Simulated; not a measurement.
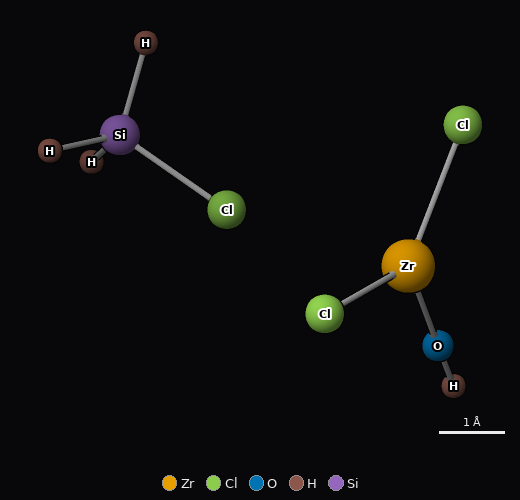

**Figure 1.** The input geometry (ball-and-stick view, seen at a tilt). Sticks mark near contacts. Bond lengths as drawn: Cl–Si 2.10 Å, Cl–Zr 2.36 Å, H–O 0.97 Å, H–Si 1.50 Å and O–Zr 1.90 Å.

**Molecular dynamics, with input and output: ZrSiH4Cl3O (part 1 of 3)**

- system: ZrSiH4Cl3O, multiplicity 2
- method: UKS PBE/def2-SVP

It belongs to a series of runs on one base structure; here: dynamics from the highest image of the converged band.

The input
```yaml
crystal:
  periodic: [false, false, false]
  atoms:
    - { symbol: Zr, position_ang: [-0.019129, 0.032362, -0.364813] }
    - { symbol: Cl, position_ang: [-0.138331, -0.458591, 3.101135] }
    - { symbol: Cl, position_ang: [2.343306, -0.057411, -0.399885] }
    - { symbol: Cl, position_ang: [-1.198588, 2.074632, -0.188489] }
    - { symbol: O, position_ang: [-1.000848, -1.582067, -0.588674] }
    - { symbol: H, position_ang: [-1.505273, -2.399646, -0.708465] }
    - { symbol: Si, position_ang: [0.045677, 0.063824, 5.131302] }
    - { symbol: H, position_ang: [-0.666026, -0.970578, 5.951431] }
    - { symbol: H, position_ang: [1.502466, 0.09838, 5.482035] }
    - { symbol: H, position_ang: [-0.578355, 1.411498, 5.332024] }
magnetization:
  spin_polarized: true
  initial_magnetization: 1
basis:
  gaussian: { orbitals: def2-SVP }
hamiltonian:
  xc: pbe
md:
  timestep: 0.5
  n_steps: 200
  ensemble: nve
  temperature: 100.0
  initial_velocities: maxwell_boltzmann
  seed: 11020
```

Run on 4 threads of AMD EPYC (Zen 2), 12 GiB of memory available, shared host.

Launch command:
```bash
dft run input.yaml --threads 4 --pin off --max-ram 5120MiB --backend cpu --events-out ev --progress --plain --runs-dir out
```

What the program printed
```
Engine: dft, x86_64-unknown-linux-gnu
Functional definition: PBE
  parameter kappa = 0.804
  parameter beta = 0.06672455060314922
  exchange = pbe_x(kappa = kappa, mu = beta*pi^2/3)
  correlation = pbe_c(beta = beta)
1434 factors; their error is unknown
mean field evaluation 1: about -48800.2571 eV, gradient 4.3e1 eV
mean field evaluation 2: about -48696.3903 eV, gradient 1.4e2 eV
mean field evaluation 4: about -48805.4151 eV, gradient 1.7e1 eV
mean field evaluation 8: about -48807.2526 eV, gradient 1.0e-1 eV
mean field evaluation 16: about -48807.1741 eV, gradient 1.1e-3 eV
mean field -48807.17411776 eV, -1793.6305661367 hartree, gradient 4.7e-5 eV, S^2 0.752598; 3 other end points of the search recorded, 0 dependent functions left out
the calculation of the forces begins
reference -48807.17420121 eV, -1793.6305692035 hartree; 45, 44 occupied and 92, 93 virtual orbitals, 1434 factors
md step     0: t =     0.00 fs  T =   100.0 K  F+E_penalty+E_count = -48807.17411776 eV  E_kin = 0.103408 eV  conserved = -48807.07070976 eV  (59 SCF iters)
these checks for a lower state are left out or cut short: starts, cluster_reference, orbital_swaps, neighbouring_geometries, increment
1434 factors; their error is unknown
mean field evaluation 32: about -48807.1734 eV, gradient 2.7e-1 eV
mean field -48807.17372779 eV, -1793.6305518056 hartree, gradient 1.8e-5 eV, S^2 0.752594; 0 other end points of the search recorded, 0 dependent functions left out
the calculation of the forces begins
reference -48807.17381124 eV, -1793.6305548725 hartree; 45, 44 occupied and 92, 93 virtual orbitals, 1434 factors
md step     1: t =     0.50 fs  T =    99.6 K  F+E_penalty+E_count = -48807.17372779 eV  E_kin = 0.103018 eV  conserved = -48807.07070978 eV  (29 SCF iters)
[... from here on the SCF iterations and repeated set-up lines of each step are left out, up to the last step ...]
md step     2: t =     1.00 fs  T =    98.6 K  F+E_penalty+E_count = -48807.17263660 eV  E_kin = 0.101929 eV  conserved = -48807.07070754 eV  (29 SCF iters)
md step     3: t =     1.50 fs  T =    96.9 K  F+E_penalty+E_count = -48807.17088431 eV  E_kin = 0.100181 eV  conserved = -48807.07070334 eV  (29 SCF iters)
md step     4: t =     2.00 fs  T =    94.6 K  F+E_penalty+E_count = -48807.16854158 eV  E_kin = 0.097844 eV  conserved = -48807.07069778 eV  (29 SCF iters)
md step     5: t =     2.50 fs  T =    91.9 K  F+E_penalty+E_count = -48807.16570065 eV  E_kin = 0.095009 eV  conserved = -48807.07069208 eV  (29 SCF iters)
md step     6: t =     3.00 fs  T =    88.8 K  F+E_penalty+E_count = -48807.16246209 eV  E_kin = 0.091776 eV  conserved = -48807.07068577 eV  (29 SCF iters)
md step     7: t =     3.50 fs  T =    85.3 K  F+E_penalty+E_count = -48807.15892852 eV  E_kin = 0.088249 eV  conserved = -48807.07067975 eV  (28 SCF iters)
md step     8: t =     4.00 fs  T =    81.7 K  F+E_penalty+E_count = -48807.15519705 eV  E_kin = 0.084522 eV  conserved = -48807.07067473 eV  (28 SCF iters)
md step     9: t =     4.50 fs  T =    78.0 K  F+E_penalty+E_count = -48807.15135522 eV  E_kin = 0.080686 eV  conserved = -48807.07066961 eV  (28 SCF iters)
md step    10: t =     5.00 fs  T =    74.3 K  F+E_penalty+E_count = -48807.14748433 eV  E_kin = 0.076819 eV  conserved = -48807.07066494 eV  (28 SCF iters)
md step    11: t =     5.50 fs  T =    70.6 K  F+E_penalty+E_count = -48807.14365696 eV  E_kin = 0.072997 eV  conserved = -48807.07066022 eV  (28 SCF iters)
md step    12: t =     6.00 fs  T =    67.0 K  F+E_penalty+E_count = -48807.13993924 eV  E_kin = 0.069282 eV  conserved = -48807.07065692 eV  (29 SCF iters)
md step    13: t =     6.50 fs  T =    63.6 K  F+E_penalty+E_count = -48807.13638478 eV  E_kin = 0.065731 eV  conserved = -48807.07065414 eV  (28 SCF iters)
md step    14: t =     7.00 fs  T =    60.3 K  F+E_penalty+E_count = -48807.13303599 eV  E_kin = 0.062384 eV  conserved = -48807.07065156 eV  (28 SCF iters)
md step    15: t =     7.50 fs  T =    57.3 K  F+E_penalty+E_count = -48807.12992531 eV  E_kin = 0.059275 eV  conserved = -48807.07065004 eV  (28 SCF iters)
md step    16: t =     8.00 fs  T =    54.6 K  F+E_penalty+E_count = -48807.12707594 eV  E_kin = 0.056427 eV  conserved = -48807.07064873 eV  (28 SCF iters)
md step    17: t =     8.50 fs  T =    52.1 K  F+E_penalty+E_count = -48807.12451010 eV  E_kin = 0.053863 eV  conserved = -48807.07064696 eV  (28 SCF iters)
md step    18: t =     9.00 fs  T =    49.9 K  F+E_penalty+E_count = -48807.12225605 eV  E_kin = 0.051611 eV  conserved = -48807.07064457 eV  (28 SCF iters)
md step    19: t =     9.50 fs  T =    48.1 K  F+E_penalty+E_count = -48807.12035180 eV  E_kin = 0.049710 eV  conserved = -48807.07064161 eV  (28 SCF iters)
md step    20: t =    10.00 fs  T =    46.6 K  F+E_penalty+E_count = -48807.11884420 eV  E_kin = 0.048206 eV  conserved = -48807.07063851 eV  (28 SCF iters)
md step    21: t =    10.50 fs  T =    45.6 K  F+E_penalty+E_count = -48807.11778190 eV  E_kin = 0.047146 eV  conserved = -48807.07063584 eV  (28 SCF iters)
md step    22: t =    11.00 fs  T =    45.0 K  F+E_penalty+E_count = -48807.11720493 eV  E_kin = 0.046570 eV  conserved = -48807.07063459 eV  (27 SCF iters)
md step    23: t =    11.50 fs  T =    45.0 K  F+E_penalty+E_count = -48807.11713220 eV  E_kin = 0.046497 eV  conserved = -48807.07063522 eV  (27 SCF iters)
md step    24: t =    12.00 fs  T =    45.4 K  F+E_penalty+E_count = -48807.11755316 eV  E_kin = 0.046915 eV  conserved = -48807.07063793 eV  (26 SCF iters)
md step    25: t =    12.50 fs  T =    46.2 K  F+E_penalty+E_count = -48807.11842448 eV  E_kin = 0.047782 eV  conserved = -48807.07064254 eV  (27 SCF iters)
md step    26: t =    13.00 fs  T =    47.4 K  F+E_penalty+E_count = -48807.11967300 eV  E_kin = 0.049024 eV  conserved = -48807.07064858 eV  (27 SCF iters)
md step    27: t =    13.50 fs  T =    48.9 K  F+E_penalty+E_count = -48807.12120331 eV  E_kin = 0.050548 eV  conserved = -48807.07065536 eV  (26 SCF iters)
md step    28: t =    14.00 fs  T =    50.5 K  F+E_penalty+E_count = -48807.12290801 eV  E_kin = 0.052246 eV  conserved = -48807.07066228 eV  (27 SCF iters)
md step    29: t =    14.50 fs  T =    52.2 K  F+E_penalty+E_count = -48807.12467711 eV  E_kin = 0.054008 eV  conserved = -48807.07066904 eV  (27 SCF iters)
md step    30: t =    15.00 fs  T =    53.9 K  F+E_penalty+E_count = -48807.12640478 eV  E_kin = 0.055730 eV  conserved = -48807.07067513 eV  (26 SCF iters)
md step    31: t =    15.50 fs  T =    55.4 K  F+E_penalty+E_count = -48807.12799494 eV  E_kin = 0.057315 eV  conserved = -48807.07068040 eV  (27 SCF iters)
md step    32: t =    16.00 fs  T =    56.7 K  F+E_penalty+E_count = -48807.12936478 eV  E_kin = 0.058680 eV  conserved = -48807.07068461 eV  (27 SCF iters)
md step    33: t =    16.50 fs  T =    57.8 K  F+E_penalty+E_count = -48807.13044877 eV  E_kin = 0.059761 eV  conserved = -48807.07068745 eV  (27 SCF iters)
md step    34: t =    17.00 fs  T =    58.5 K  F+E_penalty+E_count = -48807.13120309 eV  E_kin = 0.060514 eV  conserved = -48807.07068870 eV  (27 SCF iters)
md step    35: t =    17.50 fs  T =    58.9 K  F+E_penalty+E_count = -48807.13160922 eV  E_kin = 0.060921 eV  conserved = -48807.07068829 eV  (27 SCF iters)
md step    36: t =    18.00 fs  T =    59.0 K  F+E_penalty+E_count = -48807.13167491 eV  E_kin = 0.060988 eV  conserved = -48807.07068641 eV  (26 SCF iters)
md step    37: t =    18.50 fs  T =    58.7 K  F+E_penalty+E_count = -48807.13143155 eV  E_kin = 0.060747 eV  conserved = -48807.07068425 eV  (27 SCF iters)
md step    38: t =    19.00 fs  T =    58.3 K  F+E_penalty+E_count = -48807.13092361 eV  E_kin = 0.060242 eV  conserved = -48807.07068111 eV  (26 SCF iters)
md step    39: t =    19.50 fs  T =    57.6 K  F+E_penalty+E_count = -48807.13020212 eV  E_kin = 0.059524 eV  conserved = -48807.07067833 eV  (26 SCF iters)
md step    40: t =    20.00 fs  T =    56.7 K  F+E_penalty+E_count = -48807.12931155 eV  E_kin = 0.058635 eV  conserved = -48807.07067635 eV  (27 SCF iters)
md step    41: t =    20.50 fs  T =    55.7 K  F+E_penalty+E_count = -48807.12828355 eV  E_kin = 0.057608 eV  conserved = -48807.07067528 eV  (55 SCF iters)
md step    42: t =    21.00 fs  T =    54.6 K  F+E_penalty+E_count = -48807.12713530 eV  E_kin = 0.056460 eV  conserved = -48807.07067484 eV  (27 SCF iters)
md step    43: t =    21.50 fs  T =    53.4 K  F+E_penalty+E_count = -48807.12587316 eV  E_kin = 0.055199 eV  conserved = -48807.07067402 eV  (26 SCF iters)
md step    44: t =    22.00 fs  T =    52.1 K  F+E_penalty+E_count = -48807.12450272 eV  E_kin = 0.053829 eV  conserved = -48807.07067330 eV  (27 SCF iters)
md step    45: t =    22.50 fs  T =    50.6 K  F+E_penalty+E_count = -48807.12303446 eV  E_kin = 0.052363 eV  conserved = -48807.07067171 eV  (27 SCF iters)
md step    46: t =    23.00 fs  T =    49.1 K  F+E_penalty+E_count = -48807.12149263 eV  E_kin = 0.050824 eV  conserved = -48807.07066911 eV  (26 SCF iters)
md step    47: t =    23.50 fs  T =    47.6 K  F+E_penalty+E_count = -48807.11991756 eV  E_kin = 0.049252 eV  conserved = -48807.07066555 eV  (27 SCF iters)
md step    48: t =    24.00 fs  T =    46.1 K  F+E_penalty+E_count = -48807.11836454 eV  E_kin = 0.047703 eV  conserved = -48807.07066112 eV  (27 SCF iters)
md step    49: t =    24.50 fs  T =    44.7 K  F+E_penalty+E_count = -48807.11690101 eV  E_kin = 0.046245 eV  conserved = -48807.07065635 eV  (27 SCF iters)
md step    50: t =    25.00 fs  T =    43.5 K  F+E_penalty+E_count = -48807.11560180 eV  E_kin = 0.044950 eV  conserved = -48807.07065131 eV  (27 SCF iters)
md step    51: t =    25.50 fs  T =    42.5 K  F+E_penalty+E_count = -48807.11454629 eV  E_kin = 0.043900 eV  conserved = -48807.07064619 eV  (27 SCF iters)
md step    52: t =    26.00 fs  T =    41.8 K  F+E_penalty+E_count = -48807.11381519 eV  E_kin = 0.043174 eV  conserved = -48807.07064126 eV  (27 SCF iters)
md step    53: t =    26.50 fs  T =    41.4 K  F+E_penalty+E_count = -48807.11348639 eV  E_kin = 0.042849 eV  conserved = -48807.07063689 eV  (27 SCF iters)
md step    54: t =    27.00 fs  T =    41.6 K  F+E_penalty+E_count = -48807.11362855 eV  E_kin = 0.042995 eV  conserved = -48807.07063366 eV  (27 SCF iters)
md step    55: t =    27.50 fs  T =    42.2 K  F+E_penalty+E_count = -48807.11429238 eV  E_kin = 0.043660 eV  conserved = -48807.07063216 eV  (27 SCF iters)
md step    56: t =    28.00 fs  T =    43.4 K  F+E_penalty+E_count = -48807.11550125 eV  E_kin = 0.044868 eV  conserved = -48807.07063286 eV  (28 SCF iters)
md step    57: t =    28.50 fs  T =    45.1 K  F+E_penalty+E_count = -48807.11724380 eV  E_kin = 0.046608 eV  conserved = -48807.07063587 eV  (28 SCF iters)
md step    58: t =    29.00 fs  T =    47.2 K  F+E_penalty+E_count = -48807.11947191 eV  E_kin = 0.048831 eV  conserved = -48807.07064099 eV  (28 SCF iters)
md step    59: t =    29.50 fs  T =    49.8 K  F+E_penalty+E_count = -48807.12210476 eV  E_kin = 0.051457 eV  conserved = -48807.07064749 eV  (28 SCF iters)
md step    60: t =    30.00 fs  T =    52.6 K  F+E_penalty+E_count = -48807.12503961 eV  E_kin = 0.054385 eV  conserved = -48807.07065449 eV  (28 SCF iters)
md step    61: t =    30.50 fs  T =    55.6 K  F+E_penalty+E_count = -48807.12816598 eV  E_kin = 0.057505 eV  conserved = -48807.07066105 eV  (28 SCF iters)
md step    62: t =    31.00 fs  T =    58.7 K  F+E_penalty+E_count = -48807.13137987 eV  E_kin = 0.060713 eV  conserved = -48807.07066660 eV  (28 SCF iters)
md step    63: t =    31.50 fs  T =    61.8 K  F+E_penalty+E_count = -48807.13459378 eV  E_kin = 0.063923 eV  conserved = -48807.07067083 eV  (28 SCF iters)
md step    64: t =    32.00 fs  T =    64.9 K  F+E_penalty+E_count = -48807.13774119 eV  E_kin = 0.067067 eV  conserved = -48807.07067401 eV  (28 SCF iters)
md step    65: t =    32.50 fs  T =    67.8 K  F+E_penalty+E_count = -48807.14077417 eV  E_kin = 0.070098 eV  conserved = -48807.07067626 eV  (29 SCF iters)
md step    66: t =    33.00 fs  T =    70.6 K  F+E_penalty+E_count = -48807.14365901 eV  E_kin = 0.072980 eV  conserved = -48807.07067863 eV  (29 SCF iters)
md step    67: t =    33.50 fs  T =    73.2 K  F+E_penalty+E_count = -48807.14636719 eV  E_kin = 0.075687 eV  conserved = -48807.07068035 eV  (30 SCF iters)
md step    68: t =    34.00 fs  T =    75.6 K  F+E_penalty+E_count = -48807.14887404 eV  E_kin = 0.078192 eV  conserved = -48807.07068206 eV  (29 SCF iters)
md step    69: t =    34.50 fs  T =    77.8 K  F+E_penalty+E_count = -48807.15115441 eV  E_kin = 0.080471 eV  conserved = -48807.07068365 eV  (29 SCF iters)
md step    70: t =    35.00 fs  T =    79.8 K  F+E_penalty+E_count = -48807.15318334 eV  E_kin = 0.082498 eV  conserved = -48807.07068534 eV  (29 SCF iters)
md step    71: t =    35.50 fs  T =    81.5 K  F+E_penalty+E_count = -48807.15493515 eV  E_kin = 0.084248 eV  conserved = -48807.07068710 eV  (29 SCF iters)
md step    72: t =    36.00 fs  T =    82.9 K  F+E_penalty+E_count = -48807.15638230 eV  E_kin = 0.085693 eV  conserved = -48807.07068882 eV  (29 SCF iters)
md step    73: t =    36.50 fs  T =    83.9 K  F+E_penalty+E_count = -48807.15749378 eV  E_kin = 0.086803 eV  conserved = -48807.07069112 eV  (29 SCF iters)
md step    74: t =    37.00 fs  T =    84.7 K  F+E_penalty+E_count = -48807.15823170 eV  E_kin = 0.087538 eV  conserved = -48807.07069372 eV  (29 SCF iters)
md step    75: t =    37.50 fs  T =    85.0 K  F+E_penalty+E_count = -48807.15855270 eV  E_kin = 0.087856 eV  conserved = -48807.07069637 eV  (29 SCF iters)
md step    76: t =    38.00 fs  T =    84.8 K  F+E_penalty+E_count = -48807.15841223 eV  E_kin = 0.087714 eV  conserved = -48807.07069849 eV  (29 SCF iters)
md step    77: t =    38.50 fs  T =    84.2 K  F+E_penalty+E_count = -48807.15777265 eV  E_kin = 0.087074 eV  conserved = -48807.07069886 eV  (29 SCF iters)
md step    78: t =    39.00 fs  T =    83.1 K  F+E_penalty+E_count = -48807.15661630 eV  E_kin = 0.085918 eV  conserved = -48807.07069795 eV  (29 SCF iters)
md step    79: t =    39.50 fs  T =    81.5 K  F+E_penalty+E_count = -48807.15495229 eV  E_kin = 0.084257 eV  conserved = -48807.07069489 eV  (29 SCF iters)
md step    80: t =    40.00 fs  T =    79.4 K  F+E_penalty+E_count = -48807.15282433 eV  E_kin = 0.082135 eV  conserved = -48807.07068973 eV  (29 SCF iters)
md step    81: t =    40.50 fs  T =    77.0 K  F+E_penalty+E_count = -48807.15030966 eV  E_kin = 0.079627 eV  conserved = -48807.07068297 eV  (61 SCF iters)
md step    82: t =    41.00 fs  T =    74.3 K  F+E_penalty+E_count = -48807.14751168 eV  E_kin = 0.076836 eV  conserved = -48807.07067533 eV  (29 SCF iters)
md step    83: t =    41.50 fs  T =    71.4 K  F+E_penalty+E_count = -48807.14454835 eV  E_kin = 0.073881 eV  conserved = -48807.07066766 eV  (29 SCF iters)
md step    84: t =    42.00 fs  T =    68.5 K  F+E_penalty+E_count = -48807.14153928 eV  E_kin = 0.070879 eV  conserved = -48807.07066063 eV  (29 SCF iters)
md step    85: t =    42.50 fs  T =    65.7 K  F+E_penalty+E_count = -48807.13859514 eV  E_kin = 0.067940 eV  conserved = -48807.07065465 eV  (28 SCF iters)
md step    86: t =    43.00 fs  T =    63.0 K  F+E_penalty+E_count = -48807.13581105 eV  E_kin = 0.065161 eV  conserved = -48807.07064988 eV  (29 SCF iters)
md step    87: t =    43.50 fs  T =    60.6 K  F+E_penalty+E_count = -48807.13326388 eV  E_kin = 0.062618 eV  conserved = -48807.07064631 eV  (29 SCF iters)
md step    88: t =    44.00 fs  T =    58.4 K  F+E_penalty+E_count = -48807.13101206 eV  E_kin = 0.060368 eV  conserved = -48807.07064388 eV  (28 SCF iters)
md step    89: t =    44.50 fs  T =    56.5 K  F+E_penalty+E_count = -48807.12909606 eV  E_kin = 0.058453 eV  conserved = -48807.07064256 eV  (29 SCF iters)
md step    90: t =    45.00 fs  T =    55.0 K  F+E_penalty+E_count = -48807.12753872 eV  E_kin = 0.056896 eV  conserved = -48807.07064232 eV  (29 SCF iters)
md step    91: t =    45.50 fs  T =    53.9 K  F+E_penalty+E_count = -48807.12634559 eV  E_kin = 0.055703 eV  conserved = -48807.07064304 eV  (28 SCF iters)
md step    92: t =    46.00 fs  T =    53.1 K  F+E_penalty+E_count = -48807.12550646 eV  E_kin = 0.054862 eV  conserved = -48807.07064448 eV  (29 SCF iters)
md step    93: t =    46.50 fs  T =    52.6 K  F+E_penalty+E_count = -48807.12499904 eV  E_kin = 0.054353 eV  conserved = -48807.07064630 eV  (29 SCF iters)
md step    94: t =    47.00 fs  T =    52.4 K  F+E_penalty+E_count = -48807.12479476 eV  E_kin = 0.054147 eV  conserved = -48807.07064805 eV  (30 SCF iters)
md step    95: t =    47.50 fs  T =    52.4 K  F+E_penalty+E_count = -48807.12486587 eV  E_kin = 0.054217 eV  conserved = -48807.07064935 eV  (30 SCF iters)
md step    96: t =    48.00 fs  T =    52.7 K  F+E_penalty+E_count = -48807.12519137 eV  E_kin = 0.054541 eV  conserved = -48807.07065006 eV  (29 SCF iters)
md step    97: t =    48.50 fs  T =    53.3 K  F+E_penalty+E_count = -48807.12575939 eV  E_kin = 0.055109 eV  conserved = -48807.07065033 eV  (29 SCF iters)
md step    98: t =    49.00 fs  T =    54.1 K  F+E_penalty+E_count = -48807.12656530 eV  E_kin = 0.055914 eV  conserved = -48807.07065118 eV  (29 SCF iters)
md step    99: t =    49.50 fs  T =    55.1 K  F+E_penalty+E_count = -48807.12760258 eV  E_kin = 0.056950 eV  conserved = -48807.07065210 eV  (29 SCF iters)
md step   100: t =    50.00 fs  T =    56.3 K  F+E_penalty+E_count = -48807.12885684 eV  E_kin = 0.058203 eV  conserved = -48807.07065416 eV  (29 SCF iters)
md step   101: t =    50.50 fs  T =    57.7 K  F+E_penalty+E_count = -48807.13029550 eV  E_kin = 0.059638 eV  conserved = -48807.07065760 eV  (28 SCF iters)
md step   102: t =    51.00 fs  T =    59.2 K  F+E_penalty+E_count = -48807.13186447 eV  E_kin = 0.061202 eV  conserved = -48807.07066231 eV  (28 SCF iters)
md step   103: t =    51.50 fs  T =    60.8 K  F+E_penalty+E_count = -48807.13348976 eV  E_kin = 0.062822 eV  conserved = -48807.07066787 eV  (29 SCF iters)
md step   104: t =    52.00 fs  T =    62.3 K  F+E_penalty+E_count = -48807.13508401 eV  E_kin = 0.064410 eV  conserved = -48807.07067371 eV  (28 SCF iters)
md step   105: t =    52.50 fs  T =    63.7 K  F+E_penalty+E_count = -48807.13655470 eV  E_kin = 0.065876 eV  conserved = -48807.07067874 eV  (30 SCF iters)
md step   106: t =    53.00 fs  T =    64.9 K  F+E_penalty+E_count = -48807.13781474 eV  E_kin = 0.067131 eV  conserved = -48807.07068368 eV  (30 SCF iters)
md step   107: t =    53.50 fs  T =    65.9 K  F+E_penalty+E_count = -48807.13878535 eV  E_kin = 0.068098 eV  conserved = -48807.07068780 eV  (29 SCF iters)
```
